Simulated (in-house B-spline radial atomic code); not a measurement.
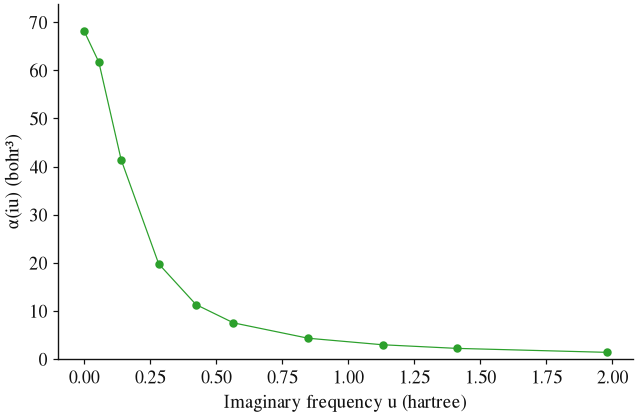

Dipole polarisability at imaginary frequency of Sc⁺ (scandium, Z = 21), [Ar] 4s². Relativistic RPA on Dirac–Hartree–Fock, no-pair Dirac–Coulomb, finite nucleus, computed with a B-spline radial code. Speed of light scaled by 100.

Q: Describe the response.

A: The static dipole polarisability is 68.3 bohr³; α(iu) falls to half of it near u = 0.18 hartree. The Casimir–Polder integral gives C₆ = 632 hartree bohr⁶ for two such species.

Known limits: not the ground configuration; RPA unstable for a multipole; RPA puts the weak triplet-like excitations of an outer s2 shell too low.

Timing: the calculation behind this took 3.2 s on one thread (processor not recorded).
